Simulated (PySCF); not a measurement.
CH7O2PSi2

```yaml
atoms:
  - { symbol: O, position_ang: [0.8455, 1.6259, 0.3285] }
  - { symbol: C, position_ang: [1.9511, 1.1509, 0.3606] }
  - { symbol: O, position_ang: [2.2428, -0.0821, -0.0120] }
  - { symbol: Si, position_ang: [0.9469, -1.0706, -0.5988] }
  - { symbol: P, position_ang: [-0.6471, -1.1963, 0.9705] }
  - { symbol: Si, position_ang: [-1.9934, 0.4916, 0.2582] }
  - { symbol: H, position_ang: [2.8487, 1.7000, 0.7109] }
  - { symbol: H, position_ang: [1.5985, -2.3945, -0.7784] }
  - { symbol: H, position_ang: [0.5317, -0.5043, -1.9135] }
  - { symbol: H, position_ang: [-1.3364, -2.2425, 0.2800] }
  - { symbol: H, position_ang: [-1.8841, 1.6323, 1.2053] }
  - { symbol: H, position_ang: [-1.7132, 0.9282, -1.1408] }
  - { symbol: H, position_ang: [-3.3852, -0.0551, 0.3197] }
```

Geometry: PBE0-D3(BJ)/def2-SVP.

These are results of PBE0/def2-SVPD, SCF density, gas phase in PySCF 2.14.0, not measurements.

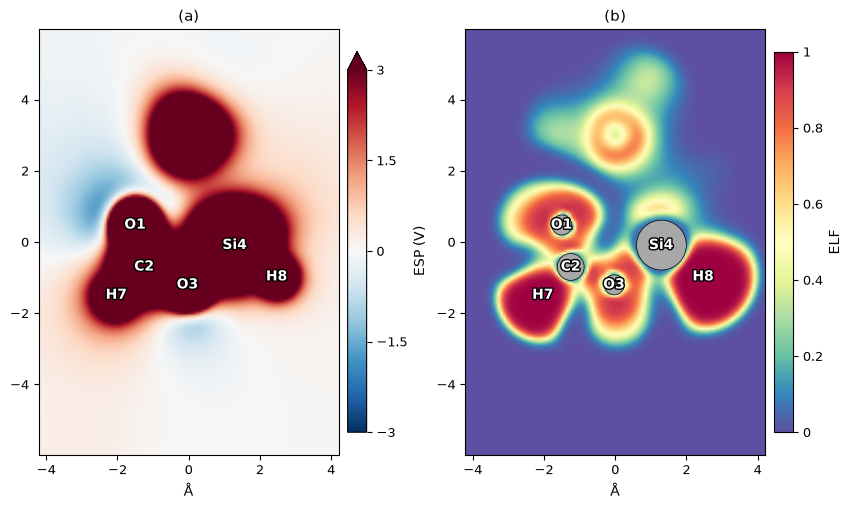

Figure 1. (a) electrostatic potential; (b) electron localisation function on the plane of atoms O1, C2 and H7. Grey discs cover the atomic cores in the ELF map.

Interpret the plot.

- The plane passes through O, C, Si and H nuclei.
- C–O (1.20 Å): the ELF peaks at about 0.85 between the atoms (a short, multiple covalent bond).
- Si–O (1.73 Å): the ELF peaks at about 0.90 between the atoms: a polar covalent bond.
- C–H (1.11 Å): the ELF climbs to about 1 towards the hydrogen, as it does in any bond to H (an ordinary covalent bond to hydrogen).
- C–O (1.32 Å): the ELF peaks at about 0.90 between the atoms (a polar covalent bond).
- Si–H (1.49 Å): the ELF climbs to about 1 towards the hydrogen.
- The ELF also peaks beside O3 and O1, away from the bonds: lone-pair regions.
- In this plane, outside the dense part of the molecule, the potential is most negative (−1.6 V) near O1.

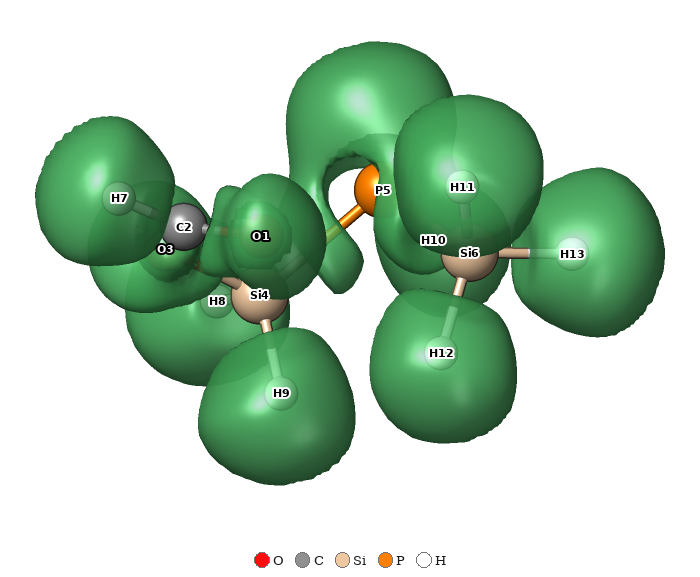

Figure 2. Isosurface of the ELF at 0.75 (green), seen from one side. Core shells and regions of very low density are left out.

Identify the bonds, lone pairs and shells in this picture.

The surface consists of six regions around hydrogen nuclei, two regions on O in which the atom's valence shell and bonds are merged and one joined region spread over several atoms (H, P), in which their bonds and any lone pairs are merged.

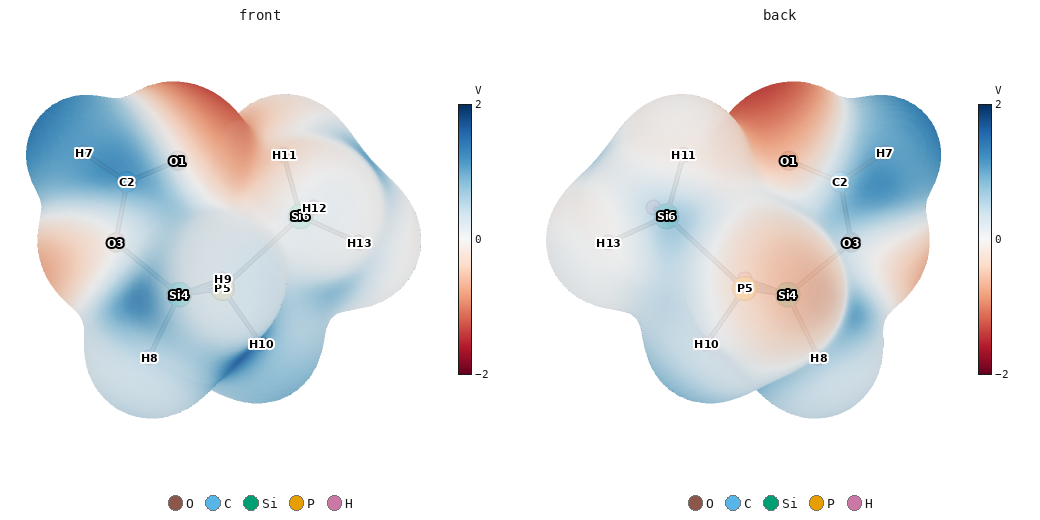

Figure 3. The electrostatic potential painted on the density surface at 0.002 e/bohr³, seen from the front and from behind; the colour scale runs from red (negative) to blue (positive).

Describe the electrostatic potential map.

The most negative region (about −1.3 V) lies over O1, the most positive (about +1.5 V) over Si4. O1 is a likely acceptor of a hydrogen bond.

Run time: the TDDFT PBE0/def2-SVPD run behind this (13 atoms in its input) took 1.7 min (wall time) on one thread of Arm Neoverse V2, with a peak memory of 0.92 GiB. The host was shared with other jobs, which can slow a run.
